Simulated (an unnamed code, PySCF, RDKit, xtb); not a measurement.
# [SiNH6O2]+: a search for the lowest isomer, part 2 of 2

Given the formula [SiNH6O2]+ (charge +1) and nothing else, which arrangement of the atoms is the most stable in the gas at 298.15 K, and what are its properties?

xtb, the unnamed code and PySCF; isolated molecules. Earlier steps stand in the parts before.

### 12 c385a at CCSD(T)/def2-SVP

The input, input.yaml:

```yaml
crystal:
  periodic: [false, false, false]
  atoms:
    - {symbol: N, position_ang: [-0.376205, 0.596711, -0.385132]}
    - {symbol: O, position_ang: [0.799668, -1.163683, 1.512554]}
    - {symbol: O, position_ang: [-1.115886, -2.054185, 0.229367]}
    - {symbol: Si, position_ang: [-0.516443, -0.431171, 0.920833]}
    - {symbol: H, position_ang: [-0.987418, 1.393212, -0.508838]}
    - {symbol: H, position_ang: [0.389836, 0.589169, -1.045493]}
    - {symbol: H, position_ang: [-1.594191, -0.054807, 1.830144]}
    - {symbol: H, position_ang: [1.458562, -0.771290, 2.092323]}
    - {symbol: H, position_ang: [-0.653049, -2.873895, 0.470374]}
    - {symbol: H, position_ang: [-1.602237, -2.138249, -0.604731]}
basis:
  gaussian:
    orbitals: def2-SVP
total_charge: 1
correlation:
  method: ccsd_t
  frozen_orbitals: {"N": 1, O: 1, H: 0, Si: 5}
```

Launch:

```console
$ dft run input.yaml --threads 2 --pin off --max-ram 4350MiB --events-out events.jsonl --progress --plain --runs-dir runs
```

Standard output (excerpt; [...] marks lines left out):

```text
Warning: RAYON_NUM_THREADS=2 ignored (pool sized by the plan → 2); use --threads N
Functional definition: HF
  name "HF"
[...]
877 factors; integrals over basis functions are off by at most 1.2e-3 eV
[...]
mean field -13502.87729132 eV, -496.2215878769 hartree, gradient 1.1e-6 eV, S^2 0.000000; 0 other end points of the search recorded, 0 dependent functions left out
8 core orbitals not correlated: weight in the atoms' cores, before any rotation towards them, 1.000 or more for the frozen orbitals, at most 0.000 for the correlated occupied ones
reference -13502.87729132 eV, -496.2215878769 hartree; 13, 13 occupied and 69, 69 virtual orbitals, 877 factors
second order -17.44934390 eV of doubles, -0.00000000 eV of singles
cycle   1  -17.87171029 eV  change   -4.2e-1 eV  update   8.2e-2
[...]
cycle   9  -18.33805744 eV  change   -8.5e-7 eV  update   1.2e-5
perturbative correction -0.37965408 eV, -0.0139520300 hartree
Total energy: -13521.59500283 eV, -496.9094510877 hartree
```

It took 6 s on 2 threads of Intel Xeon Platinum 8259CL at 2.50GHz (Skylake/Cascade Lake), shared host.

### 13 Free energies and the winner

Energies in kcal/mol from c235a; G adds the thermal terms to the CCSD(T)/def2-SVP + MP2/def2-TZVPP - MP2/def2-SVP energy. The columns left of the relaxed level are at the tight-binding geometries.

| label | SMILES | spin | GFN2-xTB | HF/STO-3G | r2SCAN-D4/def2-SVP | B3LYP-D3(BJ)/6-311G** | HF/def2-SVP | MP2/def2-SVP | CCSD(T)/def2-SVP + MP2/def2-TZVPP - MP2/def2-SVP | G | share at equilibrium | T1 |
| --- | --- | --- | --- | --- | --- | --- | --- | --- | --- | --- | --- | --- |
| c235a | [NH3+][SiH](O)O | singlet | 0.0 | 0.0 | 0.0 | 0.0 | 0.0 | 0.0 | 0.0 | 0.0 | 100.0 % | 0.011 |
| c385a | N[Si@H](O)[OH2+] | singlet | 21.0 | 8.6 | 24.2 | 20.5 | 20.5 | 21.3 | 22.5 | 22.0 | < 0.1 % | 0.011 |

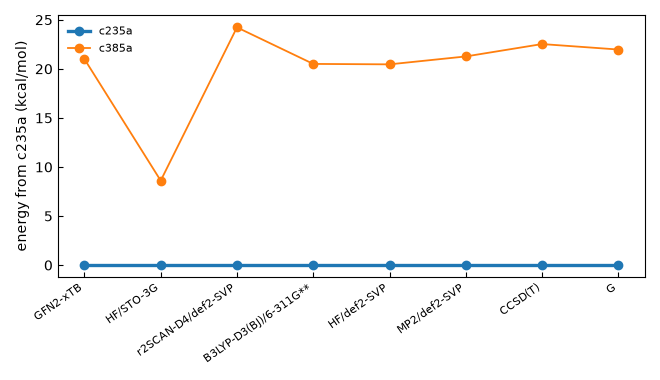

The finalists at each level, measured from c235a.

Lowest found: c235a, `[NH3+][SiH](O)O`, a singlet of point group C1. Bond lengths: N1–Si4 1.885 Å, O2–Si4 1.615 Å, O3–Si4 1.615 Å, N1–H5 1.023 Å, N1–H6 1.024 Å, N1–H7 1.025 Å, Si4–H8 1.464 Å, O2–H9 0.961 Å, O3–H10 0.961 Å. Some angles: N1–Si4–O2 96.5°, N1–Si4–O3 97.0°, O2–Si4–O3 118.9°, N1–Si4–H8 106.7°, O2–Si4–H8 116.2°, O3–Si4–H8 116.0°, Si4–N1–H5 113.9°, Si4–N1–H6 110.7°, Si4–N1–H7 109.0°, Si4–O2–H9 129.0°.

```xyz
10

N    -0.4066    0.3962    1.2025
O    -0.5250   -2.2173    1.1628
O    -1.1747   -0.6846   -1.0658
Si   -0.1129   -1.0912    0.0816
H     0.2635    1.1575    1.0666
H    -0.3760    0.1193    2.1880
H    -1.3399    0.7768    1.0135
H     1.2984   -1.0546   -0.3062
H    -0.5141   -3.1737    1.0732
H    -1.2768   -1.0522   -1.9475
```

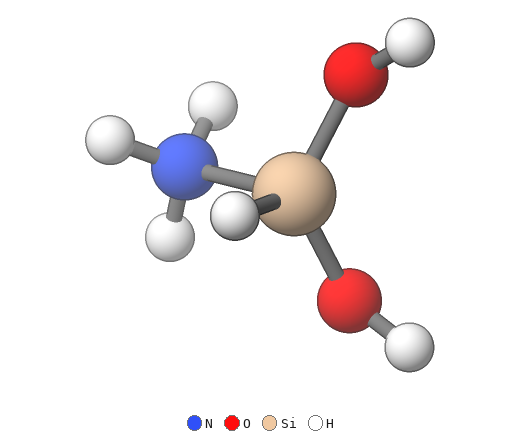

The lowest structure found, seen from a chosen angle (nitrogen blue, oxygen red, silicon light orange, hydrogen white).

### 14 Density, orbitals and dipole (PBE0/def2-TZVPD)

The input, input.yaml:

```yaml
crystal:
  periodic: [false, false, false]
  atoms:
    - {symbol: N, position_ang: [-0.406609, 0.396238, 1.202477]}
    - {symbol: O, position_ang: [-0.525023, -2.217291, 1.162754]}
    - {symbol: O, position_ang: [-1.174667, -0.684650, -1.065804]}
    - {symbol: Si, position_ang: [-0.112905, -1.091174, 0.081641]}
    - {symbol: H, position_ang: [0.263502, 1.157476, 1.066555]}
    - {symbol: H, position_ang: [-0.375993, 0.119293, 2.187974]}
    - {symbol: H, position_ang: [-1.339885, 0.776784, 1.013506]}
    - {symbol: H, position_ang: [1.298433, -1.054577, -0.306222]}
    - {symbol: H, position_ang: [-0.514099, -3.173672, 1.073160]}
    - {symbol: H, position_ang: [-1.276808, -1.052184, -1.947542]}
basis:
  gaussian:
    orbitals: def2-TZVPD
total_charge: 1
hamiltonian:
  xc: {name: PBE0}
output: {forces: true, orbitals: {seedname: orbitals}}
```

Launch:

```console
$ dft run input.yaml --threads 2 --pin off --max-ram 4350MiB --events-out events.jsonl --progress --plain --runs-dir runs
```

Standard output (excerpt; [...] marks lines left out):

```text
Warning: RAYON_NUM_THREADS=2 ignored (pool sized by the plan → 2); use --threads N
Functional definition: PBE0
  name "PBE0"
[...]
1149 factors; their error is unknown
[...]
mean field -13549.83078637 eV, -497.9470969937 hartree, gradient 1.3e-5 eV, S^2 0.000000; 0 other end points of the search recorded, 0 dependent functions left out
[...]
reference -13549.83082746 eV, -497.9470985040 hartree; 21, 21 occupied and 193, 193 virtual orbitals, 1149 factors
[...]
Atom 5 at    -0.375993     0.119293     2.187974 Å, force     0.005575     0.034313    -0.095067 eV/Å
Atom 6 at    -1.339885     0.776784     1.013506 Å, force     0.092892    -0.034649     0.027558 eV/Å
Atom 7 at     1.298433    -1.054577    -0.306222 Å, force     0.052000    -0.029615    -0.030555 eV/Å
Atom 8 at    -0.514099    -3.173672     1.073160 Å, force     0.038562     0.078144    -0.070641 eV/Å
Atom 9 at    -1.276808    -1.052184    -1.947542 Å, force     0.085267    -0.017177     0.075879 eV/Å
Dipole moment:     0.180616     0.406918     0.201041 e Å
```

Wall time 9 s (2 threads of Intel Xeon Platinum 8259CL at 2.50GHz (Skylake/Cascade Lake), shared host); peak memory 0.53 GiB.

### 15 Frequencies after a tight-binding relaxation (GFN2-xTB)

The input, start.xyz:

```xyz
10
c235a
N     -0.406609     0.396238     1.202477
O     -0.525023    -2.217291     1.162754
O     -1.174667    -0.684650    -1.065804
Si    -0.112905    -1.091174     0.081641
H      0.263502     1.157476     1.066555
H     -0.375993     0.119293     2.187974
H     -1.339885     0.776784     1.013506
H      1.298433    -1.054577    -0.306222
H     -0.514099    -3.173672     1.073160
H     -1.276808    -1.052184    -1.947542
```

Launch:

```console
$ xtb start.xyz --gfn 2 --ohess tight --chrg 1
```

Standard output (excerpt; [...] marks lines left out):

```text
[...]
         ::                     SUMMARY                     ::
         :::::::::::::::::::::::::::::::::::::::::::::::::::::
         :: total energy             -15.542068497974 Eh    ::
         :: gradient norm              0.000388764745 Eh/a0 ::
         :: HOMO-LUMO gap              7.122789462074 eV    ::
         ::.................................................::
         :: SCC energy               -15.680934236167 Eh    ::
         :: -> isotropic ES            0.137965564791 Eh    ::
         :: -> anisotropic ES          0.000242469527 Eh    ::
         :: -> anisotropic XC         -0.002966761121 Eh    ::
         :: -> dispersion             -0.003885033804 Eh    ::
         :: repulsion energy           0.138865738192 Eh    ::
         :: add. restraining           0.000000000000 Eh    ::
         :: total charge               1.000000000000 e     ::
         :::::::::::::::::::::::::::::::::::::::::::::::::::::
[...]
          | TOTAL ENERGY              -15.542068497975 Eh   |
          | TOTAL ENTHALPY            -15.461068559135 Eh   |
          | TOTAL FREE ENERGY         -15.499044416704 Eh   |
          | GRADIENT NORM               0.000388553215 Eh/α |
[...]
```

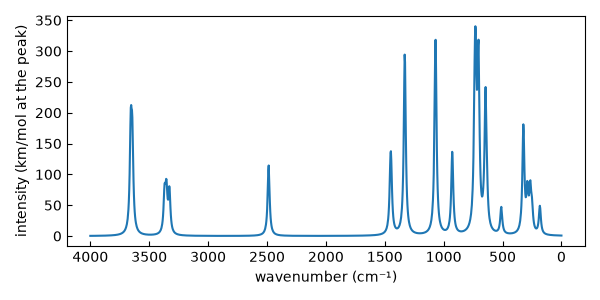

Harmonic infrared spectrum, unscaled, lines broadened by 10 cm⁻¹.

### 16 Electronic excitations (TD-B3LYP/def2-SVPD)

An in-house driver calls PySCF's response routines at TD-B3LYP/def2-SVPD; it has no typed input.

Standard output:

```text
coarse grid: 8584 points
cycle   1  E = -497.7249403561  dE =  7.102e-01  |g| = 9.672e-01  |ddm| = 4.271e+00
cycle   2  E = -497.3580920439  dE =  3.668e-01  |g| = 1.673e+00  |ddm| = 2.349e+00
cycle   3  E = -497.8974626414  dE = -5.394e-01  |g| = 7.367e-02  |ddm| = 1.475e+00
cycle   4  E = -497.8984702895  dE = -1.008e-03  |g| = 3.617e-02  |ddm| = 1.492e-01
cycle   5  E = -497.8987261131  dE = -2.558e-04  |g| = 8.127e-03  |ddm| = 3.734e-02
cycle   6  E = -497.8987413112  dE = -1.520e-05  |g| = 9.766e-04  |ddm| = 1.027e-02
cycle   7  E = -497.8987414337  dE = -1.225e-07  |g| = 7.066e-04  |ddm| = 1.755e-03
final grid: 77568 points
cycle   8  E = -497.9713781504  dE = -2.544e-05  |g| = 4.301e-03  |ddm| = 4.897e-02
cycle   9  E = -497.9713744860  dE =  3.664e-06  |g| = 6.141e-03  |ddm| = 9.360e-03
cycle  10  E = -497.9713820999  dE = -7.614e-06  |g| = 4.879e-04  |ddm| = 5.246e-03
cycle  11  E = -497.9713821386  dE = -3.861e-08  |g| = 2.239e-04  |ddm| = 6.859e-04
cycle  12  E = -497.9713821475  dE = -8.931e-09  |g| = 5.017e-05  |ddm| = 2.273e-04
cycle  13  E = -497.9713821480  dE = -5.657e-10  |g| = 8.185e-06  |ddm| = 8.406e-05
converged SCF energy = -497.9713821480

Static polarisability (au): isotropic 37.524, principal 35.370 38.555 38.647

Singlet excitations
state   eV       nm        f      main configurations
  1   8.1869    151.4   0.03678   H->L+1 0.54, H->L 0.43
  2   8.2681    150.0   0.01966   H-1->L+1 0.59, H-1->L 0.34
  3   8.4612    146.5   0.01944   H-1->L 0.40, H->L 0.23, H-1->L+1 0.20
  4   8.5067    145.7   0.03475   H->L 0.32, H->L+1 0.28, H-1->L 0.24
  5   9.1826    135.0   0.00336   H->L+2 0.48, H-2->L 0.25, H-2->L+1 0.22
  6   9.2499    134.0   0.03764   H-1->L+2 0.35, H-2->L+1 0.33, H->L+2 0.16
  7   9.3085    133.2   0.03484   H-2->L+1 0.40, H-1->L+2 0.36, H-2->L 0.11
  8   9.5686    129.6   0.06601   H-2->L 0.59, H->L+2 0.26

Triplet excitations (Tamm-Dancoff, eV): 7.6764 7.8480 8.2120
```

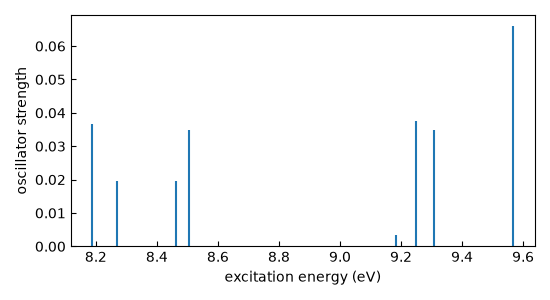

Vertical excitations as sticks.

The roots found:

| excited state | energy (eV) | strength |
| --- | --- | --- |
| 1 | 8.187 | 0.0368 |
| 2 | 8.268 | 0.0197 |
| 3 | 8.461 | 0.0194 |
| 4 | 8.507 | 0.0348 |
| 5 | 9.183 | 0.0034 |
| 6 | 9.250 | 0.0376 |
| 7 | 9.309 | 0.0348 |
| 8 | 9.569 | 0.0660 |

### 17 NMR shieldings (GIAO PBE0/pcSseg-1)

An in-house driver calls PySCF's response routines at GIAO PBE0/pcSseg-1; it has no typed input.

Standard output:

```text
coarse grid: 8584 points
cycle   1  E = -497.6086050876  dE =  7.114e-01  |g| = 9.299e-01  |ddm| = 2.685e+00
cycle   2  E = -497.4042645325  dE =  2.043e-01  |g| = 1.406e+00  |ddm| = 1.431e+00
cycle   3  E = -497.7594918509  dE = -3.552e-01  |g| = 6.218e-02  |ddm| = 9.851e-01
cycle   4  E = -497.7601910838  dE = -6.992e-04  |g| = 2.246e-02  |ddm| = 5.445e-02
cycle   5  E = -497.7602761565  dE = -8.507e-05  |g| = 7.967e-03  |ddm| = 1.537e-02
cycle   6  E = -497.7602888991  dE = -1.274e-05  |g| = 6.254e-04  |ddm| = 4.768e-03
cycle   7  E = -497.7602889527  dE = -5.369e-08  |g| = 3.913e-04  |ddm| = 7.740e-04
final grid: 77568 points
cycle   8  E = -497.7979466986  dE = -1.773e-05  |g| = 8.708e-03  |ddm| = 1.234e-02
cycle   9  E = -497.7979329146  dE =  1.378e-05  |g| = 1.239e-02  |ddm| = 1.130e-02
cycle  10  E = -497.7979601646  dE = -2.725e-05  |g| = 5.476e-04  |ddm| = 6.756e-03
cycle  11  E = -497.7979602108  dE = -4.619e-08  |g| = 1.963e-04  |ddm| = 4.220e-04
cycle  12  E = -497.7979602179  dE = -7.018e-09  |g| = 3.765e-05  |ddm| = 1.198e-04
cycle  13  E = -497.7979602181  dE = -2.121e-10  |g| = 9.780e-06  |ddm| = 3.267e-05
converged SCF energy = -497.7979602181

GIAO shielding tensors (ppm)
atom      isotropic    diamagn.    paramagn.     s11        s22        s33       span
  0 N      217.223     320.551    -103.328    203.014    215.190    233.464     30.451
  1 O      262.079     387.866    -125.787    214.538    270.487    301.214     86.676
  2 O      261.574     390.547    -128.974    215.295    266.873    302.552     87.257
  3 Si     399.091     877.943    -478.853    348.194    423.377    425.701     77.507
  4 H       27.675      30.067      -2.392     22.103     22.678     38.243     16.140
  5 H       27.515      27.232       0.283     20.886     24.120     37.538     16.652
  6 H       27.322      28.775      -1.453     21.363     24.036     36.567     15.204
  7 H       25.878      28.470      -2.592     22.683     22.851     32.100      9.417
  8 H       26.989      27.950      -0.962     19.526     20.425     41.015     21.488
  9 H       26.927      29.141      -2.214     19.645     20.293     40.844     21.200
```

Isotropic shieldings, averaged over atoms that the bond graph makes equivalent (absolute, not shifts):

| atoms | shielding (ppm) |
| --- | --- |
| N1 | 217.2 |
| O2, O3 | 261.8 |
| Si4 | 399.1 |
| H5, H6, H7 | 27.50 |
| H8 | 25.88 |
| H9, H10 | 26.96 |

### 18 One electron fewer at the same geometry (PBE0/def2-TZVPD)

Edit input.yaml of step 14 so:

```diff
@@ -1 +1,3 @@
+basis:
+  gaussian: {orbitals: def2-TZVPD}
 crystal:
@@ -13,8 +15,4 @@
     - {symbol: H, position_ang: [-1.276808, -1.052184, -1.947542]}
-basis:
-  gaussian:
-    orbitals: def2-TZVPD
-total_charge: 1
-hamiltonian:
-  xc: {name: PBE0}
-output: {forces: true, orbitals: {seedname: orbitals}}
+total_charge: 2
+magnetization: {spin_polarized: true, initial_magnetization: 1}
+hamiltonian: {xc: pbe0}
```

Launch:

```console
$ dft run input.yaml --threads 2 --pin off --max-ram 4350MiB --events-out events.jsonl --progress --plain --runs-dir runs
```

Standard output (excerpt; [...] marks lines left out):

```text
Warning: RAYON_NUM_THREADS=2 ignored (pool sized by the plan → 2); use --threads N
Functional definition: PBE0
  name "PBE0"
[...]
1149 factors; their error is unknown
[...]
mean field -13532.97699899 eV, -497.3277317315 hartree, gradient 9.4e-6 eV, S^2 0.762775; 2 other end points of the search recorded, 0 dependent functions left out
reference -13532.97703544 eV, -497.3277330712 hartree; 21, 20 occupied and 193, 194 virtual orbitals, 1149 factors
Total energy: -13532.97703544 eV, -497.3277330712 hartree
```

It took 25 s on 2 threads of Intel Xeon Platinum 8259CL at 2.50GHz (Skylake/Cascade Lake), shared host; peak memory 0.85 GiB.

Difference from the parent: 16.85 eV.

### 19 One electron more at the same geometry (PBE0/def2-TZVPD)

Edit input.yaml of step 18 so:

```diff
@@ -1,3 +1 @@
-basis:
-  gaussian: {orbitals: def2-TZVPD}
 crystal:
@@ -5,3 +3,3 @@
   atoms:
-    - {symbol: N, position_ang: [-0.406609, 0.396238, 1.202477]}
+    - {symbol: "N", position_ang: [-0.406609, 0.396238, 1.202477]}
     - {symbol: O, position_ang: [-0.525023, -2.217291, 1.162754]}
@@ -15,4 +13,12 @@
     - {symbol: H, position_ang: [-1.276808, -1.052184, -1.947542]}
-total_charge: 2
-magnetization: {spin_polarized: true, initial_magnetization: 1}
-hamiltonian: {xc: pbe0}
+basis:
+  gaussian:
+    orbitals: def2-TZVPD
+total_charge: 0
+magnetization:
+  spin_polarized: true
+  initial_magnetization: 1
+hamiltonian:
+  xc: pbe0
+scf:
+  lower_state_search: "off"
```

Launch:

```console
$ dft run input.yaml --threads 2 --pin off --max-ram 4350MiB --events-out events.jsonl --progress --plain --runs-dir runs
```

Standard output (excerpt; [...] marks lines left out):

```text
Warning: RAYON_NUM_THREADS=2 ignored (pool sized by the plan → 2); use --threads N
Functional definition: PBE0
  name "PBE0"
[...]
1149 factors; their error is unknown
[...]
mean field -13553.23920498 eV, -498.0723540677 hartree, gradient 1.6e-6 eV, S^2 0.750445; 0 other end points of the search recorded, 0 dependent functions left out
reference -13553.23924414 eV, -498.0723555068 hartree; 22, 21 occupied and 192, 193 virtual orbitals, 1149 factors
Total energy: -13553.23924414 eV, -498.0723555068 hartree
Checks for a lower state left out: stability, starts, cluster_reference, orbital_swaps, neighbouring_geometries, increment
```

Run time: 10 s. Hardware: 2 threads of Intel Xeon Platinum 8259CL at 2.50GHz (Skylake/Cascade Lake), shared host; peak memory 0.59 GiB.

Parent less the species with the added electron: 3.41 eV.

### 20 The triplet at the same geometry (PBE0/def2-TZVPD)

Edit input.yaml of step 19 so:

```diff
@@ -3,3 +3,3 @@
   atoms:
-    - {symbol: "N", position_ang: [-0.406609, 0.396238, 1.202477]}
+    - {symbol: N, position_ang: [-0.406609, 0.396238, 1.202477]}
     - {symbol: O, position_ang: [-0.525023, -2.217291, 1.162754]}
@@ -14,11 +14,5 @@
 basis:
-  gaussian:
-    orbitals: def2-TZVPD
-total_charge: 0
-magnetization:
-  spin_polarized: true
-  initial_magnetization: 1
-hamiltonian:
-  xc: pbe0
-scf:
-  lower_state_search: "off"
+  gaussian: {orbitals: def2-TZVPD}
+total_charge: 1
+magnetization: {spin_polarized: true, initial_magnetization: 2}
+hamiltonian: {xc: {name: PBE0}}
```

Launch:

```console
$ dft run input.yaml --threads 2 --pin off --max-ram 4350MiB --events-out events.jsonl --progress --plain --runs-dir runs
```

Standard output (excerpt; [...] marks lines left out):

```text
Warning: RAYON_NUM_THREADS=2 ignored (pool sized by the plan → 2); use --threads N
Functional definition: PBE0
  name "PBE0"
[...]
1149 factors; their error is unknown
[...]
mean field -13542.11896811 eV, -497.6636929000 hartree, gradient 1.8e-5 eV, S^2 2.009077; 6 other end points of the search recorded, 0 dependent functions left out
reference -13542.11902056 eV, -497.6636948277 hartree; 22, 20 occupied and 192, 194 virtual orbitals, 1149 factors
Total energy: -13542.11902056 eV, -497.6636948277 hartree
```

Run time: 36 s. Hardware: 2 threads of Intel Xeon Platinum 8259CL at 2.50GHz (Skylake/Cascade Lake), shared host; peak memory 0.86 GiB.

It lies 7.71 eV above the singlet.

### 21 Outcome

This closing draws on all 2 parts.

| quantity | value |
| --- | --- |
| lowest structure found | [NH3+][SiH](O)O, singlet, C1 |
| next finalist | N[Si@H](O)[OH2+], singlet, 22.0 kcal/mol higher in G |
| share at equilibrium, among the finalists | 100.0 % |
| funnel | 28 starts, 24 minima at GFN2-xTB, 7 screening runs, 3 relaxed, 2 ranked |
| harmonic wavenumbers, lowest and highest (B3LYP-D3(BJ)/6-311G**) | 44 and 3901 cm⁻¹ |
| rotational constants, same geometry | 0.2163, 0.2022, 0.1244 cm⁻¹ |
| HOMO energy (PBE0/def2-TZVPD) | -14.48 eV |
| LUMO energy (PBE0/def2-TZVPD) | -4.76 eV |
| HOMO–LUMO gap (PBE0/def2-TZVPD) | 9.71 eV |
| lowest excitation (TD-B3LYP/def2-SVPD) | 8.19 eV (f = 0.037) |
| strongest of the states computed, same level | 9.57 eV (f = 0.066) |
| lowest triplet excitation, same level, Tamm-Dancoff | 7.68 eV |
| vertical ionisation energy | 16.85 eV |
| vertical recombination energy (electron added) | 3.41 eV |
| vertical triplet less singlet | +7.71 eV |

The lowest structure found is `[NH3+][SiH](O)O`. The margin of 22.0 kcal/mol over the next finalist is beyond the usual error of the last level; it says nothing of structures that weren't ranked. GFN2-xTB, HF/STO-3G, r2SCAN-D4/def2-SVP, B3LYP-D3(BJ)/6-311G**, HF/def2-SVP and MP2/def2-SVP already put its bonding pattern lowest among the structures in one piece. One minimum inside the window was never screened. The search is not exhaustive (a finite list of starts, one conformer a finalist), so a lower isomer can't be ruled out. Patterns outside the rules of the enumeration were met only by chance.
